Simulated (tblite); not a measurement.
# Run report: C5H11OPSi, geometry relaxation (part 1 of 2)

C5H11OPSi, computed with GFN2-xTB geometry optimisation, gas phase (tblite 0.8.0).

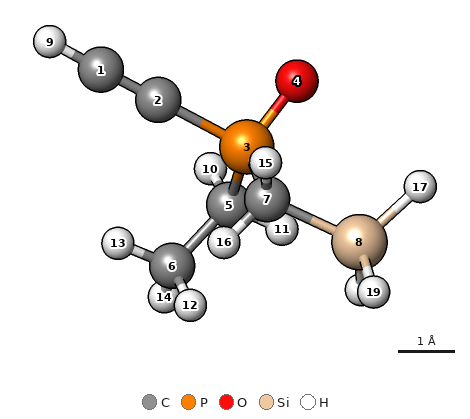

Fig. 1: The structure as given in the input (ball-and-stick view, seen at a tilt; atoms are numbered from 1 in the order of the input). Bond lengths as drawn: C–C 1.19 to 1.51 Å, C–H 1.07 to 1.11 Å, C–P 1.76 to 1.83 Å, C–Si 1.83 Å, H–Si 1.48 to 1.50 Å and O–P 1.51 Å.

The input
```
{"job": {"kind": "relax", "xc": "GFN2-xTB", "basis": "xTB"}, "charge": 0, "multiplicity": 1}
C     -1.337100     2.959900    -0.807500
C     -0.746000     1.930200    -0.774000
P      0.185700     0.356600    -0.701700
O      0.841500     0.349600    -2.057600
C     -1.049000    -0.915100    -0.460400
C     -1.838800    -0.836800     0.823900
C      1.269900     0.513800     0.675400
Si     2.376900    -0.945700     0.758700
H     -1.871600     3.882100    -0.858500
H     -1.756000    -0.870100    -1.302500
H     -0.565200    -1.894700    -0.531000
H     -1.177800    -0.945500     1.693800
H     -2.355600     0.125100     0.925100
H     -2.577300    -1.634700     0.865700
H      1.861200     1.432700     0.579000
H      0.691500     0.615200     1.616600
H      3.285000    -1.040600    -0.404500
H      1.552700    -2.192100     0.845100
H      3.200300    -0.880700     1.989600
```

The first line tells a small driver script what to run in tblite; the rest is the geometry in Å.

Hardware: 1 CPU thread, shared host.

Launch command:
```bash
OMP_NUM_THREADS=1 python <driver script> task.json out
```

Log
```
step      E/eV     max force
  0    -669.14596    4.729
  1    -669.29463    5.092
  2    -669.44051    3.041
  3    -669.47874    1.745
  4    -669.50728    0.495
  5    -669.51751    0.401
  6    -669.53066    0.462
  7    -669.53678    0.330
  8    -669.53943    0.132
  9    -669.54124    0.174
 10    -669.54274    0.139
 11    -669.54385    0.097
 12    -669.54446    0.064
 13    -669.54486    0.080
 14    -669.54526    0.082
 15    -669.54569    0.053
 16    -669.54608    0.052
 17    -669.54644    0.046
 18    -669.54681    0.065
 19    -669.54722    0.059
 20    -669.54763    0.053
 21    -669.54801    0.047
 22    -669.54837    0.047
 23    -669.54875    0.052
 24    -669.54912    0.043
 25    -669.54942    0.044
 26    -669.54967    0.043
 27    -669.54991    0.046
 28    -669.55018    0.043
 29    -669.55050    0.048
 30    -669.55088    0.049
 31    -669.55131    0.051
 32    -669.55177    0.054
 33    -669.55215    0.037
 34    -669.55243    0.038
 35    -669.55269    0.042
 36    -669.55302    0.055
 37    -669.55345    0.063
 38    -669.55385    0.046
 39    -669.55411    0.037
 40    -669.55427    0.030
 41    -669.55442    0.031
 42    -669.55457    0.030
 43    -669.55471    0.025
 44    -669.55482    0.023
 45    -669.55493    0.026
 46    -669.55506    0.036
 47    -669.55521    0.040
 48    -669.55537    0.035
 49    -669.55553    0.028
 50    -669.55566    0.025
 51    -669.55577    0.024
 52    -669.55588    0.027
 53    -669.55600    0.032
 54    -669.55613    0.026
 55    -669.55628    0.027
 56    -669.55639    0.025
 57    -669.55648    0.020
 58    -669.55656    0.021
 59    -669.55665    0.021
 60    -669.55677    0.026
 61    -669.55688    0.024
 62    -669.55699    0.030
 63    -669.55711    0.024
 64    -669.55725    0.028
 65    -669.55740    0.031
 66    -669.55752    0.023
 67    -669.55761    0.022
 68    -669.55770    0.020
 69    -669.55779    0.020
 70    -669.55791    0.029
 71    -669.55806    0.041
 72    -669.55822    0.038
 73    -669.55838    0.027
 74    -669.55852    0.026
 75    -669.55866    0.029
 76    -669.55883    0.038
 77    -669.55904    0.039
 78    -669.55924    0.030
 79    -669.55939    0.029
 80    -669.55949    0.032
 81    -669.55960    0.031
 82    -669.55972    0.024
 83    -669.55980    0.019
 84    -669.55988    0.024
 85    -669.55997    0.026
 86    -669.56010    0.023
 87    -669.56023    0.022
 88    -669.56033    0.023
 89    -669.56041    0.028
 90    -669.56049    0.027
 91    -669.56060    0.034
 92    -669.56074    0.035
 93    -669.56084    0.025
 94    -669.56089    0.014
 95    -669.56093    0.014
 96    -669.56097    0.017
 97    -669.56102    0.019
 98    -669.56107    0.013
 99    -669.56111    0.013
100    -669.56114    0.012
101    -669.56117    0.009
```

Trajectory as extended XYZ (Å, eV, eV/Å), 25 of the 102 frames kept, from step=0 to step=101
```
19
Properties=species:S:1:pos:R:3:forces:R:3 step=0 energy=-669.14596
C    -1.3371    2.9599   -0.8075   -0.9670   1.6350  -0.0510
C    -0.7460    1.9302   -0.7740    0.7670  -2.1100   0.9340
P     0.1857    0.3566   -0.7017   -0.0160   2.5350  -3.9920
O     0.8415    0.3496   -2.0576   -0.3640  -0.8410   1.8330
C    -1.0490   -0.9151   -0.4604   -0.8370  -0.9110  -0.0670
C    -1.8388   -0.8368    0.8239    0.0340   0.2690   0.7630
C     1.2699    0.5138    0.6754   -0.2190   1.2800   1.7360
Si    2.3769   -0.9457    0.7587    1.2310  -1.8500  -0.0240
H    -1.8716    3.8821   -0.8585    0.3090  -0.4380  -0.0610
H    -1.7560   -0.8701   -1.3025    0.2830   0.1860  -0.0750
H    -0.5652   -1.8947   -0.5310    0.1760   0.0220  -0.0670
H    -1.1778   -0.9455    1.6938   -0.1690  -0.0160  -0.1650
H    -2.3556    0.1251    0.9251    0.1130  -0.2000  -0.1170
H    -2.5773   -1.6347    0.8657   -0.0270   0.0280  -0.0130
H     1.8612    1.4327    0.5790   -0.1940  -0.1010  -0.1990
H     0.6915    0.6152    1.6166    0.1590   0.0030  -0.4670
H     3.2850   -1.0406   -0.4045   -0.2810   0.0640   0.2500
H     1.5527   -2.1921    0.8451    0.2270   0.3570  -0.0100
H     3.2003   -0.8807    1.9896   -0.2240   0.0880  -0.2080
19
Properties=species:S:1:pos:R:3:forces:R:3 step=4 energy=-669.50728
C    -1.3424    2.9668   -0.8075    0.0640  -0.1530   0.0150
C    -0.7591    1.9183   -0.7409   -0.3290   0.1380   0.3430
P     0.1725    0.4129   -0.7571    0.1270  -0.0060  -0.2390
O     0.8600    0.3151   -2.0517    0.1410  -0.3390   0.1260
C    -1.0650   -0.9265   -0.4617    0.0190   0.0770  -0.0770
C    -1.8401   -0.8340    0.8390    0.0340   0.0220   0.0310
C     1.2672    0.5305    0.6993   -0.0260  -0.0190   0.0020
Si    2.4027   -0.9891    0.7586    0.0200  -0.0570  -0.0130
H    -1.8651    3.8747   -0.8607   -0.0340   0.1050  -0.0230
H    -1.7520   -0.8651   -1.3104    0.0070   0.0310  -0.0960
H    -0.5561   -1.8940   -0.5343    0.1050   0.1410  -0.0540
H    -1.1791   -0.9466    1.6945    0.0050  -0.0160   0.0420
H    -2.3532    0.1222    0.9215    0.0120   0.0040  -0.0200
H    -2.5788   -1.6318    0.8683   -0.0620   0.0140   0.0750
H     1.8591    1.4378    0.5737   -0.0400   0.0180  -0.0210
H     0.6861    0.6200    1.6152   -0.0560   0.0880  -0.0680
H     3.2789   -1.0393   -0.4012    0.0010  -0.0090  -0.0570
H     1.5593   -2.1845    0.8450    0.0210  -0.0590   0.0130
H     3.1952   -0.8781    1.9857   -0.0080   0.0190   0.0210
19
Properties=species:S:1:pos:R:3:forces:R:3 step=8 energy=-669.53943
C    -1.3483    2.9702   -0.8060   -0.0080  -0.0350   0.0340
C    -0.7907    1.9114   -0.6922    0.0480  -0.0410  -0.0500
P     0.1786    0.4128   -0.7675   -0.0560  -0.0340   0.1150
O     0.8873    0.2645   -2.0450   -0.0490  -0.0130   0.1080
C    -1.0650   -0.9153   -0.4699   -0.0250  -0.0140   0.0210
C    -1.8366   -0.8326    0.8387   -0.0010   0.0190  -0.0260
C     1.2651    0.5282    0.6950   -0.0010   0.0090  -0.0020
Si    2.4045   -0.9951    0.7567   -0.0270   0.0290  -0.0070
H    -1.8674    3.8849   -0.8630    0.0200  -0.0440   0.0190
H    -1.7498   -0.8599   -1.3238    0.0280   0.0220   0.0070
H    -0.5384   -1.8716   -0.5445    0.0580   0.0510  -0.0540
H    -1.1780   -0.9485    1.6986    0.0010   0.0120  -0.0620
H    -2.3503    0.1236    0.9194    0.0280   0.0170   0.0110
H    -2.5840   -1.6256    0.8789    0.0300   0.0410  -0.0070
H     1.8531    1.4392    0.5699   -0.0020  -0.0180  -0.0300
H     0.6752    0.6338    1.6043   -0.0330   0.0230  -0.0680
H     3.2779   -1.0410   -0.4094   -0.0300  -0.0110   0.0050
H     1.5636   -2.1944    0.8471    0.0390  -0.0220   0.0060
H     3.1934   -0.8752    1.9880   -0.0190   0.0090  -0.0200
19
Properties=species:S:1:pos:R:3:forces:R:3 step=13 energy=-669.54486
C    -1.3505    2.9623   -0.7981   -0.0130   0.0090   0.0140
C    -0.7898    1.9054   -0.6914    0.0240  -0.0250  -0.0070
P     0.1729    0.4084   -0.7554    0.0190  -0.0200   0.0110
O     0.8846    0.2508   -2.0276    0.0280  -0.0100  -0.0740
C    -1.0674   -0.9147   -0.4698    0.0070   0.0010  -0.0130
C    -1.8369   -0.8294    0.8363    0.0060  -0.0060  -0.0020
C     1.2633    0.5292    0.6963   -0.0180   0.0120   0.0250
Si    2.4005   -0.9942    0.7559   -0.0150   0.0150   0.0080
H    -1.8642    3.8777   -0.8591   -0.0200   0.0120   0.0180
H    -1.7458   -0.8543   -1.3274   -0.0020   0.0050  -0.0060
H    -0.5242   -1.8605   -0.5562   -0.0120  -0.0040  -0.0010
H    -1.1739   -0.9466    1.6906    0.0180   0.0000   0.0020
H    -2.3445    0.1299    0.9201    0.0180   0.0070  -0.0070
H    -2.5843   -1.6196    0.8796   -0.0240   0.0070   0.0040
H     1.8525    1.4379    0.5617   -0.0080  -0.0140  -0.0120
H     0.6649    0.6428    1.5966    0.0020   0.0270   0.0360
H     3.2709   -1.0432   -0.4108   -0.0170   0.0000  -0.0130
H     1.5727   -2.2009    0.8490    0.0040  -0.0290   0.0070
H     3.1893   -0.8719    1.9849    0.0030   0.0140   0.0080
19
Properties=species:S:1:pos:R:3:forces:R:3 step=17 energy=-669.54644
C    -1.3528    2.9571   -0.7901    0.0070  -0.0070  -0.0010
C    -0.7849    1.9025   -0.6954   -0.0060   0.0190  -0.0090
P     0.1768    0.4042   -0.7571   -0.0120   0.0100  -0.0270
O     0.8871    0.2437   -2.0315    0.0110   0.0000   0.0450
C    -1.0671   -0.9150   -0.4725    0.0010  -0.0040  -0.0060
C    -1.8355   -0.8290    0.8352    0.0190   0.0110  -0.0170
C     1.2580    0.5311    0.7027   -0.0010  -0.0180  -0.0330
Si    2.3956   -0.9932    0.7585   -0.0030  -0.0100   0.0120
H    -1.8666    3.8735   -0.8512   -0.0080  -0.0190   0.0280
H    -1.7448   -0.8505   -1.3306   -0.0020  -0.0070   0.0020
H    -0.5223   -1.8595   -0.5613   -0.0300  -0.0200   0.0030
H    -1.1678   -0.9463    1.6867   -0.0190  -0.0180  -0.0100
H    -2.3363    0.1344    0.9184    0.0170  -0.0070  -0.0020
H    -2.5898   -1.6141    0.8806    0.0270   0.0310   0.0030
H     1.8511    1.4353    0.5551   -0.0050  -0.0030   0.0190
H     0.6609    0.6544    1.6043    0.0240   0.0150  -0.0290
H     3.2614   -1.0437   -0.4135   -0.0300   0.0100   0.0110
H     1.5790   -2.2096    0.8519    0.0050   0.0080   0.0100
H     3.1881   -0.8661    1.9851    0.0020   0.0090   0.0010
19
Properties=species:S:1:pos:R:3:forces:R:3 step=21 energy=-669.54801
C    -1.3546    2.9524   -0.7822   -0.0030   0.0080  -0.0060
C    -0.7797    1.9009   -0.7023   -0.0140  -0.0130  -0.0030
P     0.1779    0.4011   -0.7613    0.0150  -0.0070   0.0150
O     0.8962    0.2364   -2.0296    0.0240   0.0030  -0.0080
C    -1.0663   -0.9166   -0.4781   -0.0070  -0.0080  -0.0070
C    -1.8293   -0.8254    0.8304   -0.0140   0.0070   0.0200
C     1.2527    0.5299    0.7018    0.0230   0.0150   0.0070
Si    2.3894   -0.9938    0.7648    0.0060  -0.0030   0.0040
H    -1.8731    3.8657   -0.8343   -0.0170   0.0090   0.0230
H    -1.7453   -0.8488   -1.3342   -0.0180  -0.0090  -0.0130
H    -0.5291   -1.8650   -0.5661   -0.0030  -0.0170  -0.0090
H    -1.1642   -0.9509    1.6813    0.0300  -0.0040   0.0110
H    -2.3229    0.1399    0.9162    0.0070   0.0460   0.0020
H    -2.5901   -1.6016    0.8815   -0.0160  -0.0240  -0.0220
H     1.8489    1.4312    0.5523    0.0280   0.0100  -0.0200
H     0.6627    0.6699    1.6046   -0.0270  -0.0290  -0.0190
H     3.2433   -1.0415   -0.4143    0.0030   0.0050  -0.0050
H     1.5858   -2.2174    0.8588   -0.0200   0.0060   0.0240
H     3.1877   -0.8570    1.9860    0.0030   0.0050   0.0050
19
Properties=species:S:1:pos:R:3:forces:R:3 step=25 energy=-669.54942
C    -1.3566    2.9488   -0.7762   -0.0050  -0.0150   0.0100
C    -0.7796    1.8971   -0.7092   -0.0070  -0.0140  -0.0020
P     0.1821    0.3971   -0.7643    0.0000  -0.0020  -0.0130
O     0.9101    0.2307   -2.0271   -0.0050   0.0060  -0.0120
C    -1.0676   -0.9198   -0.4840    0.0040   0.0110   0.0070
C    -1.8258   -0.8205    0.8290    0.0110  -0.0090  -0.0230
C     1.2535    0.5317    0.7010   -0.0080   0.0030  -0.0040
Si    2.3854   -0.9951    0.7713    0.0030   0.0110  -0.0060
H    -1.8827    3.8595   -0.8124    0.0060  -0.0130   0.0090
H    -1.7495   -0.8496   -1.3392    0.0090   0.0020   0.0230
H    -0.5375   -1.8733   -0.5725   -0.0070   0.0230  -0.0010
H    -1.1561   -0.9560    1.6769   -0.0190   0.0110  -0.0280
H    -2.3073    0.1532    0.9151    0.0240  -0.0350   0.0110
H    -2.5925   -1.5929    0.8774   -0.0040   0.0340   0.0040
H     1.8540    1.4298    0.5456    0.0040  -0.0050  -0.0040
H     0.6580    0.6767    1.5991   -0.0110  -0.0130  -0.0010
H     3.2277   -1.0385   -0.4158    0.0200  -0.0120  -0.0020
H     1.5863   -2.2218    0.8721   -0.0200   0.0210   0.0270
H     3.1885   -0.8476    1.9883    0.0050  -0.0050   0.0030
19
Properties=species:S:1:pos:R:3:forces:R:3 step=29 energy=-669.55050
C    -1.3598    2.9420   -0.7688   -0.0070  -0.0140   0.0140
C    -0.7817    1.8902   -0.7149    0.0020   0.0000   0.0010
P     0.1858    0.3942   -0.7694    0.0010   0.0040  -0.0090
O     0.9188    0.2283   -2.0292   -0.0150   0.0020  -0.0160
C    -1.0664   -0.9195   -0.4882    0.0070  -0.0060  -0.0170
C    -1.8212   -0.8184    0.8239   -0.0020   0.0150   0.0210
C     1.2523    0.5333    0.6990   -0.0020  -0.0170  -0.0130
Si    2.3838   -0.9937    0.7747    0.0040  -0.0020   0.0010
H    -1.8885    3.8514   -0.7933    0.0030  -0.0080   0.0010
H    -1.7517   -0.8490   -1.3388   -0.0070   0.0200  -0.0270
H    -0.5438   -1.8753   -0.5777    0.0320  -0.0150  -0.0050
H    -1.1522   -0.9584    1.6691    0.0240  -0.0280   0.0300
H    -2.2909    0.1579    0.9170   -0.0170   0.0410  -0.0050
H    -2.5971   -1.5797    0.8744   -0.0110  -0.0070  -0.0040
H     1.8583    1.4276    0.5401   -0.0290  -0.0010   0.0190
H     0.6517    0.6780    1.5941    0.0170   0.0110  -0.0100
H     3.2218   -1.0399   -0.4166    0.0080  -0.0210   0.0190
H     1.5809   -2.2178    0.8899   -0.0070   0.0300   0.0140
H     3.1902   -0.8420    1.9899    0.0000  -0.0020  -0.0130
19
Properties=species:S:1:pos:R:3:forces:R:3 step=34 energy=-669.55243
C    -1.3696    2.9247   -0.7484   -0.0040   0.0100   0.0030
C    -0.7836    1.8765   -0.7250    0.0120   0.0180   0.0110
P     0.1917    0.3874   -0.7833   -0.0080   0.0020  -0.0040
O     0.9289    0.2246   -2.0412   -0.0250  -0.0080   0.0030
C    -1.0646   -0.9216   -0.4991   -0.0010   0.0050   0.0090
C    -1.8116   -0.8097    0.8196    0.0060  -0.0060  -0.0140
C     1.2495    0.5315    0.6905    0.0070   0.0170  -0.0010
Si    2.3819   -0.9909    0.7817   -0.0010  -0.0110   0.0110
H    -1.8997    3.8330   -0.7558   -0.0140   0.0020  -0.0010
H    -1.7552   -0.8407   -1.3459    0.0210  -0.0140   0.0020
H    -0.5460   -1.8807   -0.5905   -0.0190   0.0100  -0.0050
H    -1.1402   -0.9731    1.6607   -0.0240  -0.0030  -0.0120
H    -2.2615    0.1775    0.9191    0.0330  -0.0110  -0.0040
H    -2.6064   -1.5527    0.8673    0.0160   0.0030   0.0020
H     1.8554    1.4250    0.5358   -0.0030   0.0360  -0.0130
H     0.6450    0.6834    1.5810   -0.0080  -0.0100   0.0050
H     3.2154   -1.0536   -0.4111    0.0050  -0.0340   0.0070
H     1.5656   -2.2000    0.9304   -0.0110  -0.0200  -0.0070
H     3.1953   -0.8313    1.9894    0.0170   0.0140   0.0090
19
Properties=species:S:1:pos:R:3:forces:R:3 step=38 energy=-669.55385
C    -1.3778    2.9165   -0.7334    0.0100  -0.0020  -0.0060
C    -0.7805    1.8742   -0.7272   -0.0120   0.0280   0.0080
P     0.1938    0.3837   -0.7913    0.0160   0.0430   0.0050
O     0.9265    0.2193   -2.0517   -0.0120  -0.0050   0.0160
C    -1.0634   -0.9224   -0.5049    0.0340   0.0120  -0.0220
C    -1.8042   -0.8049    0.8145   -0.0010  -0.0150  -0.0010
C     1.2509    0.5352    0.6841    0.0050  -0.0060  -0.0040
Si    2.3801   -0.9913    0.7903   -0.0050   0.0050   0.0030
H    -1.9129    3.8223   -0.7317   -0.0050  -0.0110   0.0010
H    -1.7514   -0.8384   -1.3528   -0.0180  -0.0020   0.0000
H    -0.5505   -1.8827   -0.6011    0.0090  -0.0240   0.0090
H    -1.1374   -0.9865    1.6542    0.0250   0.0070   0.0080
H    -2.2325    0.1905    0.9186   -0.0020  -0.0040   0.0080
H    -2.6087   -1.5354    0.8624   -0.0430  -0.0070  -0.0090
H     1.8494    1.4349    0.5301    0.0010  -0.0130  -0.0060
H     0.6398    0.6839    1.5717    0.0070  -0.0020  -0.0130
H     3.2133   -1.0774   -0.4031   -0.0190  -0.0300   0.0220
H     1.5512   -2.1931    0.9553    0.0240   0.0190  -0.0070
H     3.2044   -0.8193    1.9909   -0.0130   0.0060  -0.0120
19
Properties=species:S:1:pos:R:3:forces:R:3 step=42 energy=-669.55457
C    -1.3821    2.9130   -0.7252   -0.0050   0.0160  -0.0040
C    -0.7792    1.8744   -0.7280    0.0070  -0.0090   0.0060
P     0.1964    0.3851   -0.7953   -0.0180  -0.0230  -0.0070
O     0.9263    0.2166   -2.0562    0.0150   0.0190  -0.0060
C    -1.0599   -0.9226   -0.5103   -0.0200  -0.0120   0.0160
C    -1.7996   -0.8043    0.8111    0.0000   0.0020   0.0010
C     1.2520    0.5365    0.6799   -0.0060   0.0060  -0.0050
Si    2.3778   -0.9898    0.7959    0.0030   0.0010  -0.0020
H    -1.9228    3.8147   -0.7156   -0.0130   0.0100  -0.0020
H    -1.7517   -0.8369   -1.3558    0.0070  -0.0010   0.0090
H    -0.5516   -1.8865   -0.6062    0.0100   0.0170   0.0010
H    -1.1318   -0.9934    1.6495   -0.0070  -0.0130  -0.0120
H    -2.2151    0.1965    0.9198   -0.0050  -0.0090   0.0030
H    -2.6159   -1.5236    0.8573    0.0130   0.0100  -0.0070
H     1.8480    1.4372    0.5254    0.0210  -0.0040  -0.0010
H     0.6376    0.6852    1.5646    0.0010   0.0070   0.0070
H     3.2074   -1.0958   -0.3961    0.0010  -0.0210  -0.0130
H     1.5473   -2.1868    0.9702   -0.0010  -0.0090   0.0050
H     3.2070   -0.8103    1.9904   -0.0040   0.0110   0.0110
19
Properties=species:S:1:pos:R:3:forces:R:3 step=46 energy=-669.55506
C    -1.3847    2.9141   -0.7225    0.0000  -0.0150   0.0010
C    -0.7792    1.8765   -0.7253   -0.0170   0.0070  -0.0090
P     0.1953    0.3850   -0.7985    0.0160   0.0320   0.0070
O     0.9262    0.2200   -2.0595   -0.0110   0.0100   0.0060
C    -1.0598   -0.9237   -0.5111    0.0190   0.0220  -0.0150
C    -1.7977   -0.8045    0.8100   -0.0030   0.0020  -0.0010
C     1.2527    0.5382    0.6758    0.0070  -0.0090   0.0070
Si    2.3776   -0.9888    0.7983   -0.0010  -0.0120  -0.0030
H    -1.9314    3.8131   -0.7095    0.0100  -0.0080  -0.0040
H    -1.7510   -0.8371   -1.3559   -0.0090  -0.0100  -0.0090
H    -0.5483   -1.8853   -0.6079    0.0030   0.0010   0.0010
H    -1.1299   -1.0013    1.6459   -0.0070  -0.0140   0.0100
H    -2.2077    0.1976    0.9219   -0.0020   0.0110   0.0070
H    -2.6190   -1.5171    0.8524   -0.0010  -0.0170   0.0050
H     1.8513    1.4378    0.5225    0.0000  -0.0130  -0.0070
H     0.6379    0.6865    1.5608    0.0090   0.0130  -0.0020
H     3.2056   -1.1155   -0.3933   -0.0020  -0.0030  -0.0060
H     1.5450   -2.1838    0.9789   -0.0020  -0.0060   0.0130
H     3.2072   -0.8023    1.9922   -0.0080   0.0090  -0.0010
```

Cost: the GFN2-xTB geometry optimisation behind this (19 atoms in its input) took 0.88 s of wall time on one thread of Arm Neoverse V1, with a peak memory of 0.18 GiB. The machine was shared with other jobs, which can slow a run.
